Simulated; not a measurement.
GaSb: single-point calculation

System: GaSb (2 atoms in the cell).
Method: DFT, PBEsol, plane waves, PAW, no spin polarisation.

The structure was built on a prototype by a generator. The geometry comes from this level: r2SCAN. It belongs to a series of runs on one base structure; here: accuracy = low. Figures and captions count atoms from 1; the log counts them from 0 in places.

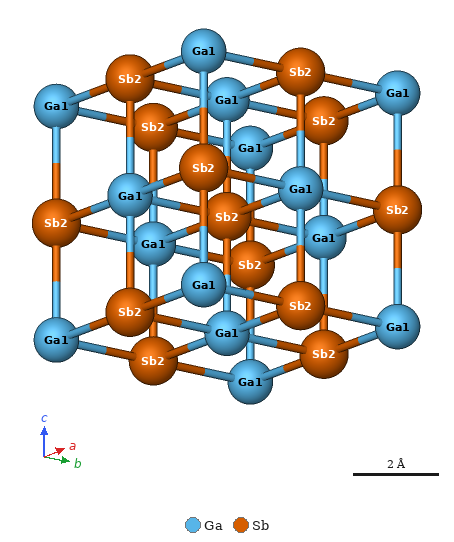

The structure (ball-and-stick view of the cell 4 times as large as that of the calculation, set on its symmetry axes, seen at an oblique angle; atoms are numbered from 1 in the order of the input). An atom can appear more than once, as a periodic image.

## Input
```yaml
crystal:
  lattice:
    - [0.0, 2.8731179487, 2.8731179487]
    - [2.8731179487, 0.0, 2.8731179487]
    - [2.8731179487, 2.8731179487, 0.0]
  atoms:
    - { symbol: Ga, position: [0.0, 0.0, 0.0] }
    - { symbol: Sb, position: [0.5, 0.5, 0.5] }
kpoints:
  mp_grid: { grid: [6, 6, 6] }
hamiltonian:
  xc: pbesol
scf:
  occupations: { method: fermi_dirac, width: 0.02 }
  n_extra_bands: 4
output:
  forces: true
  stress: true
  eigenvalues: true
accuracy: low
```

Command:
```bash
dft run input.yaml --threads 4 --pin off --max-ram 3686MiB --backend cpu --events-out ev --progress --plain --runs-dir out
```

## Log
```
scf.n_extra_bands = 4 over 14 filled bands (N_el = 28.0): the run solves 18 bands
Engine: dft, aarch64-unknown-linux-gnu
Pseudopotentials: kind: paw
Pseudopotential: Ga, paw, valence charge 13, recommended cutoff 420 eV (normal), Ga.paw
Pseudopotential: Sb, paw, valence charge 15, recommended cutoff 420 eV (normal), Sb.paw
Functional definition: PBEsol
  exchange = pbesol_x
  correlation = pbesol_c
Crystal: 2 atoms, lattice volume = 47.434 Å³
Basis set: ecut = 420 eV, 941 PW (Γ), exchange–correlation on 60×60×60 points (8 copies of the dense FFT grid, shifted against one another)
Bands: 18, of which v1, the nominal top of the filled ones, is band 14 counted from 1 (13 counted from 0)
Symmetry: 48 space group operations
Space group: Fm-3m (ITA 225), of the structure as read, at distance tolerance 3.6e-5 Å
k-points: 16 of 216
Non-local potential: Ga, projectors of the file, l = 0: 2, l = 1: 2, l = 2: 3, l = 3: 1
Non-local potential: Sb, projectors of the file, l = 0: 2, l = 1: 2, l = 2: 2, l = 3: 2
PAW form: soft (Blöchl's): semilocal exchange-correlation on the pseudo side does not see the compensation charge
PAW frozen core: Ga, regenerated for the run's functional, and the local potential with it (the file was generated under x = pbe(κ = 0.804, μ = 0.2195149727645171), c = pbe(β = 0.06672455060314922))
PAW frozen core: Sb, regenerated for the run's functional, and the local potential with it (the file was generated under x = pbe(κ = 0.804, μ = 0.2195149727645171), c = pbe(β = 0.06672455060314922))
PAW one-centre angular grid: Ga, 590 points (default); XC on 64 Gauss nodes
PAW one-centre angular grid: Sb, 590 points (default); XC on 64 Gauss nodes
Initial density: superposition of atomic densities (neutral atoms: chi_scale 0, normalization atom), corrected by the library's trained network
Initial wavefunctions: pseudopotential atomic-orbital guess
Functional: x = pbesol(κ = 0.804, μ = 0.12345679012345678), c = pbesol(β = 0.046)
SCF iter   1: F=—  HF=-10151.183822 eV  |F-HF|=—  |Δ(HF+E_count)|=         —  Δρ=2.75e-3  dr2=3.78e-3  ethr=1.77e-3  ⟨swp⟩=6.3  Hψ=1454  notcnv=0
preconditioner: auto → none  [insulator: Δε(μ)=0.103 eV  Ē_g=14.589 eV  σ=0.020 eV  W_gap=0.53  n_scr=14 (ndim 8)  ℏωp=22.9 eV  f_vac=0.000  D(μ)=3.17/eV (n_scr^D=26)  ε∞_Penn≈3.5]
SCF iter   2: F=—  HF=-10151.180806 eV  |F-HF|=—  |Δ(HF+E_count)|=   3.02e-3  Δρ=1.17e-3  dr2=4.49e-4  ethr=1.35e-5  ⟨swp⟩=2.1  Hψ=624  notcnv=0  defer=1
SCF iter   3: F=—  HF=-10151.180673 eV  |F-HF|=—  |Δ(HF+E_count)|=   1.33e-4  Δρ=4.50e-4  dr2=8.73e-5  ethr=1.60e-6  ⟨swp⟩=2.0  Hψ=541  notcnv=0  defer=1
SCF iter   4: F=—  HF=-10151.180675 eV  |F-HF|=—  |Δ(HF+E_count)|=   1.48e-6  Δρ=1.10e-4  dr2=3.91e-6  ethr=3.12e-7  ⟨swp⟩=2.0  Hψ=424  notcnv=0  defer=1
SCF iter   5: F=—  HF=-10151.180676 eV  |F-HF|=—  |Δ(HF+E_count)|=   1.64e-6  Δρ=4.25e-5  dr2=4.25e-7  ethr=1.40e-8  ⟨swp⟩=2.0  Hψ=511  notcnv=0  defer=1
SCF iter   6: F=-10151.180676 eV  HF=-10151.180676 eV  |F-HF|=1.78e-9  |Δ(HF+E_count)|=   1.57e-7  Δρ=4.08e-6  dr2=4.87e-9  ethr=3.57e-10  ⟨swp⟩=5.9  Hψ=1347  notcnv=0
SCF 1 converged in 6 iterations: F = -10151.180676 eV  dr2 = 4.87e-9
  greatest PAW one-centre occupation: 0.996 electrons in one spin orbital (limit 2), on the Sb atom at site 1 (counted from 0), in its partial waves of l = 2
```

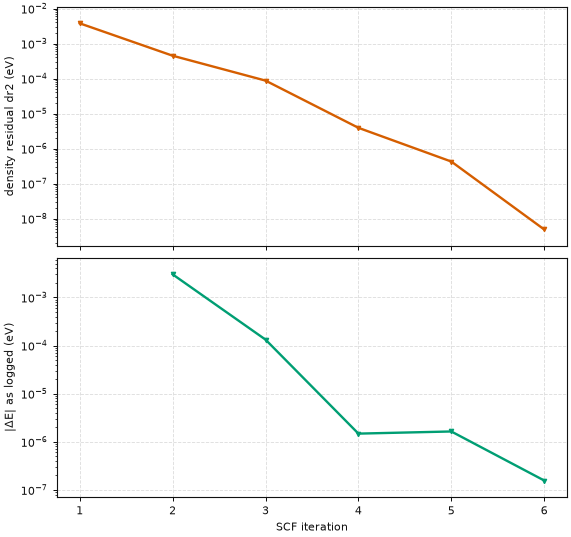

Convergence of the self-consistent field: density residual dr2 and size of the energy change against the SCF iteration. The residual falls at every step.

```
SCF converged after 6 iterations
Free energy (F): -10151.180676 eV
Harris-Foulkes:  -10151.180676 eV  (|F-HF|=1.78e-9)
Internal energy: -10151.176476 eV  (E = F + TS)
E sigma→0 (E₀):  -10151.178576 eV
Entropy (-TS):   -0.004200 eV (-2.100 meV/atom)
Fermi energy:    10.058905 eV
--- Per-component energies (eV) ---
  E_band       = -197.241318
  E_kinetic    = 322.804593
  E_local      = -3377.395829  (includes V_loc(G=0)·N_el)
  E_nonlocal   = 788.828380
  E_hartree    = 1563.238401
  E_xc         = -206.140918
  E_vxc        = -154.823137  (∫ρ·V_xc dr)
  E_paw        = -6447.804059  (= ΣΔE_a)
  E_vpaw       = -903.129420  (= ΣTr[D̂ρ^β])
  E_aug_tail   = -0.000107  (compensation charges beyond the density's cutoff)
  E_ewald      = -2795.901772
  E_core_change = 1.194835  (= ΣΔE_core)
  E_smearing   = -0.004200  (= −TS)
  E_closure    = 0.000000  (closes the sum)
  Σ components = -10151.180676   (vs F -10151.180676, Δ=0.00e0)
--- Forces (eV/Å), atoms counted from 1 ---
  atom   1  Ga    -0.00000000     0.00000000     0.00000000
  atom   2  Sb     0.00000000     0.00000000     0.00000000
  max |Σ_I F_I| component: 5.33e-29 eV/Å
--- Stress (GPa, compression-positive) ---
       -1.383784       0.000000      -0.000000
        0.000000      -1.383784      -0.000000
        0.000000       0.000000      -1.383784
  P = ⅓ Tr σ = -1.3838 GPa (-13.838 kbar)
--- Band table (eV; the first three rows and the last of 16) ---
  k-point 0: bands = ["-18.8243", "-18.8243", "-18.8118", "-18.8118", "-18.8118", "-4.9680", "-4.9680", "-4.9501", "-4.9501", "-4.9501", "-2.0692", "9.8078", "10.0543", "10.0543", "10.0543", "16.1185", "16.1185", "16.1185"]
  k-point 1: bands = ["-18.8241", "-18.8241", "-18.8111", "-18.8100", "-18.8100", "-4.9736", "-4.9736", "-4.9508", "-4.9469", "-4.9469", "-1.7141", "6.9840", "10.0510", "10.0510", "11.8697", "14.6224", "14.6224", "15.0342"]
  k-point 2: bands = ["-18.8244", "-18.8244", "-18.8098", "-18.8061", "-18.8061", "-4.9861", "-4.9861", "-4.9530", "-4.9394", "-4.9394", "-0.6940", "4.1259", "10.1828", "10.1828", "12.2963", "12.8627", "12.8627", "13.6258"]
  k-point 15: bands = ["-18.8287", "-18.8203", "-18.8118", "-18.8035", "-18.7994", "-5.0386", "-4.9712", "-4.9541", "-4.9361", "-4.9258", "1.2552", "4.3514", "5.2064", "6.4800", "10.3927", "14.7817", "15.0822", "18.8135"]
```

## Key numbers

```tsv
quantity	value
outcome	converged
space group (tolerance 0.01 Å)	Fm-3m (225)
electrons treated	28
free energy	−10151.1807 eV
Fermi energy	10.059 eV
band gap	none (metallic)
pressure	−1.38 GPa
largest force (length of the vector)	under 0.001 eV/Å
hardware	4 threads of Arm Neoverse V1, 112 GiB of memory available, shared host
wall time	0.55 s (CPU time 1.4 s)
peak memory	0.32 GiB
```

## Remarks

Settings chosen away from the usual ones: accuracy = low. The input asks for low accuracy.
